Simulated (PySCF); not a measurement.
**Single-point calculation, with input and output: TaCl3**

System: TaCl3, multiplicity 3.
Method: UKS-based PBE0, Ta def2-TZVP with ECP60, Cl def2-TZVP; non-relativistic Hamiltonian with a scalar-relativistic core potential; density fitting (PySCF 2.14.0).

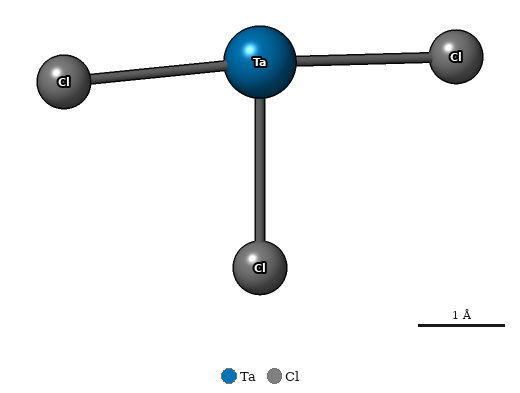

Fig. 1: The structure as given in the input (ball-and-stick view, seen at a tilt). Sticks mark near contacts. Bond lengths as drawn: Cl–Ta 2.45 Å.

The input:
```python
from pyscf import gto, scf, dft
mol = gto.M(atom='''
Ta     0.000000     0.000000     0.000000
Cl     0.000000     0.000000     2.450000
Cl     2.448500     0.000000     0.085500
Cl    -2.448500     0.000000     0.085500''',
    basis={'Ta': 'def2-TZVP', 'Cl': 'def2-TZVP'},
    ecp={'Ta': 'def2-TZVP'},
    charge=0, spin=2)
mf = dft.UKS(mol, xc='PBE0')
mf.grids.atom_grid = (50, 194)
aux = {'Ta': 'def2-universal-JKFIT', 'Cl': 'def2-universal-JKFIT'}
mf = mf.density_fit(auxbasis=aux)
mf.conv_tol = 1e-08
mf.diis_space = 10
mf.max_cycle = 60
mf.init_guess = 'minao'
mf.verbose = 4
mf.kernel()
```

The script is an equivalent of the set-up of the self-consistent field. The run itself was carried out by a driver, which started from the orbitals of the step before it where there was one and computed the further properties.

Machine: 4 threads of Arm Neoverse V1, 24 GiB of memory available, shared host.

Command:
```bash
OMP_NUM_THREADS=4 python axn.py task.json out
```

What the program printed:
```
init E= -1418.15353106934
  alpha nocc = 33  HOMO = -0.357714682258898  LUMO = -0.348115367796361
  beta  nocc = 31  HOMO = -0.473694860172368  LUMO = -0.380523804066277
cycle= 1 E= -1437.21322636885  delta_E= -19.1  |g|= 0.402  |ddm|= 3.98
  alpha nocc = 33  HOMO = -0.129199390268926  LUMO = 0.00622384288934269
  beta  nocc = 31  HOMO = -0.270882722504729  LUMO = -0.0551451708723784
  HOMO = -0.129199390269  LUMO = -0.0551451708724  gap/eV = 2.01512
cycle= 2 E= -1437.12104946452  delta_E= 0.0922  |g|= 0.532  |ddm|= 0.891
  alpha nocc = 33  HOMO = -0.25827574809204  LUMO = -0.120672728295686
  beta  nocc = 31  HOMO = -0.298818597643285  LUMO = -0.129308057874922
  HOMO = -0.258275748092  LUMO = -0.129308057875  gap/eV = 3.50939
cycle= 3 E= -1437.2827200077  delta_E= -0.162  |g|= 0.16  |ddm|= 0.628
  alpha nocc = 33  HOMO = -0.254082601531049  LUMO = -0.109823133844405
  beta  nocc = 31  HOMO = -0.324864117992708  LUMO = -0.118623819158405
  HOMO = -0.254082601531  LUMO = -0.118623819158  gap/eV = 3.68602
cycle= 4 E= -1437.29658617009  delta_E= -0.0139  |g|= 0.0484  |ddm|= 0.162
  alpha nocc = 33  HOMO = -0.257180243555885  LUMO = -0.110831235302795
  beta  nocc = 31  HOMO = -0.317473516015719  LUMO = -0.119569464820162
  HOMO = -0.257180243556  LUMO = -0.11956946482  gap/eV = 3.74458
cycle= 5 E= -1437.29773345472  delta_E= -0.00115  |g|= 0.0108  |ddm|= 0.0495
  alpha nocc = 33  HOMO = -0.256427423675735  LUMO = -0.108154527447339
  beta  nocc = 31  HOMO = -0.318252965425611  LUMO = -0.117793342590679
  HOMO = -0.256427423676  LUMO = -0.117793342591  gap/eV = 3.77243
cycle= 6 E= -1437.29779991096  delta_E= -6.65e-05  |g|= 0.00411  |ddm|= 0.0134
  alpha nocc = 33  HOMO = -0.256317538397523  LUMO = -0.107825939551394
  beta  nocc = 31  HOMO = -0.317539477069847  LUMO = -0.117565644178004
  HOMO = -0.256317538398  LUMO = -0.117565644178  gap/eV = 3.77563
cycle= 7 E= -1437.29781507701  delta_E= -1.52e-05  |g|= 0.00171  |ddm|= 0.00685
  alpha nocc = 33  HOMO = -0.256598134934472  LUMO = -0.107787496466419
  beta  nocc = 31  HOMO = -0.317798427825532  LUMO = -0.117594061429357
  HOMO = -0.256598134934  LUMO = -0.117594061429  gap/eV = 3.78249
cycle= 8 E= -1437.29781856606  delta_E= -3.49e-06  |g|= 0.000687  |ddm|= 0.00315
  alpha nocc = 33  HOMO = -0.256581295012335  LUMO = -0.10767012003325
  beta  nocc = 31  HOMO = -0.31782808877374  LUMO = -0.11749955404535
  HOMO = -0.256581295012  LUMO = -0.117499554045  gap/eV = 3.78461
cycle= 9 E= -1437.29781940331  delta_E= -8.37e-07  |g|= 0.000186  |ddm|= 0.00182
  alpha nocc = 33  HOMO = -0.256574554003096  LUMO = -0.107642305971999
  beta  nocc = 31  HOMO = -0.317851842357749  LUMO = -0.117491652084433
  HOMO = -0.256574554003  LUMO = -0.117491652084  gap/eV = 3.78464
cycle= 10 E= -1437.29781945946  delta_E= -5.62e-08  |g|= 6.76e-05  |ddm|= 0.00049
  alpha nocc = 33  HOMO = -0.256573461871108  LUMO = -0.107640871489502
  beta  nocc = 31  HOMO = -0.317851591847166  LUMO = -0.117489464521711
  HOMO = -0.256573461871  LUMO = -0.117489464522  gap/eV = 3.78467
cycle= 11 E= -1437.29781946465  delta_E= -5.19e-09  |g|= 1.66e-05  |ddm|= 0.000137
  alpha nocc = 33  HOMO = -0.256568307769636  LUMO = -0.107634544774253
  beta  nocc = 31  HOMO = -0.317854754527558  LUMO = -0.1174848380062
  HOMO = -0.25656830777  LUMO = -0.117484838006  gap/eV = 3.78465
```

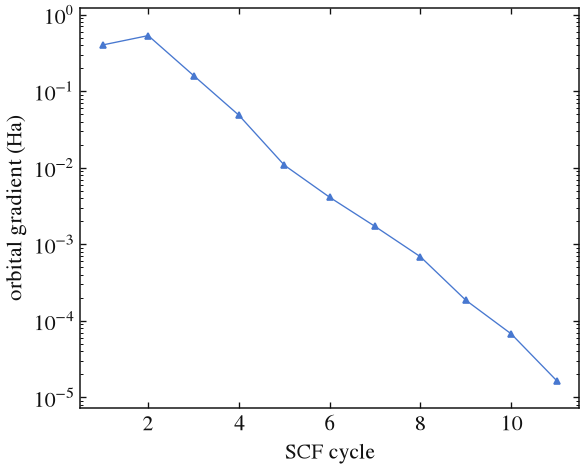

Fig. 2: Convergence of the self-consistent field: orbital gradient against the SCF cycle. The residual falls almost steadily, with no more than small rises.

```
Extra cycle  E= -1437.29781946457  delta_E= 8.89e-11  |g|= 2.8e-05  |ddm|= 4.76e-05
converged SCF energy = -1437.29781946457  <S^2> = 2.0137158  2S+1 = 3.00913
```

Key numbers:

- outcome: converged
- SCF energy: −1437.297819 hartree
- wall time: 50 s (CPU time 2.4 min)
- peak memory: 0.65 GiB
